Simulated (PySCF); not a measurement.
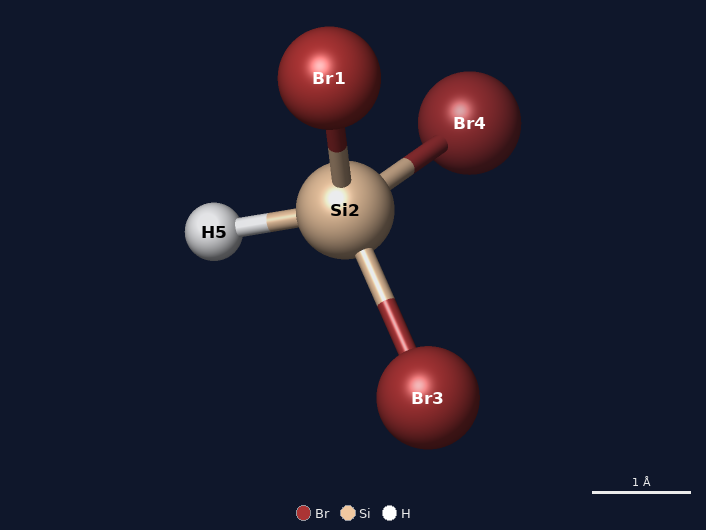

Orthographic view with a scale bar. The geometry was computed by an optimisation with PBE0-D3(BJ)/def2-SVP. No frequency run is at hand to confirm it as a minimum.

Write Cartesian coordinates in Å in the frame of the picture: x to the right, y up, z towards the viewer, origin at the mean of the atomic positions.

```xyz
5
Br3HSi
Br  -0.29   1.34   1.68
Si  -0.12  -0.02  -0.05
Br   0.73  -1.95   0.59
Br   1.16   0.88  -1.61
H   -1.47  -0.24  -0.61
```

Run time: the PBE0-D3(BJ)/def2-SVP geometry optimisation behind this (5 atoms in its input) took 94 s of wall time on one thread (processor not recorded).
